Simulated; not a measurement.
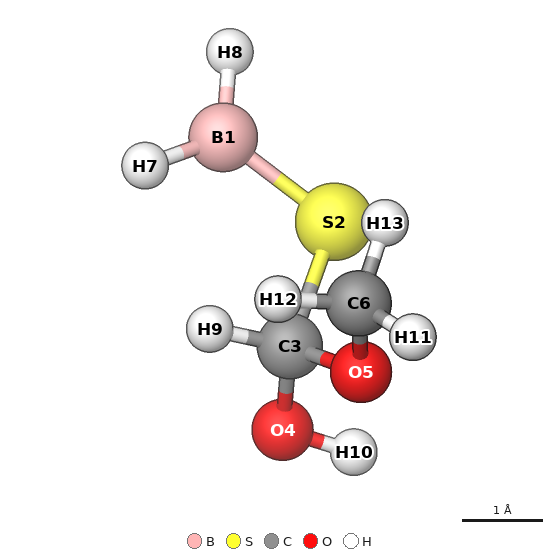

Atoms carry their numbers in the input. Computed geometry: PBE0-D4/def2-TZVP optimisation. No frequency run is at hand to confirm it as a minimum.

### Describe the coordination of atom 3.

C3 has 4 neighbours (S2 at 1.88, O4 at 1.37, O5 at 1.38, H9 at 1.10 Å); the arrangement is tetrahedral.

### How are the neighbours of atom 2 arranged?

S2 has 2 neighbours (B1 at 1.75, C3 at 1.88 Å); the arrangement is bent.

### How are the neighbours of atom 4 arranged?

O4 has 2 neighbours (C3 at 1.37, H10 at 0.96 Å); the arrangement is bent.

### Describe the coordination of atom 6.

C6 has 4 neighbours (O5 at 1.41, H11 at 1.09, H12 at 1.10, H13 at 1.09 Å); the arrangement is tetrahedral.

### What is the dihedral angle B1–S2–C3–O4?

114° in size, that is anticlinal.

Time and hardware: the PBE0-D4/def2-TZVP relaxation behind this (13 atoms in its input) took 30 s of wall time on one NVIDIA H100 GPU, with 2 threads of AMD EPYC 7R13. The host and GPU were shared, and the program was a development build.
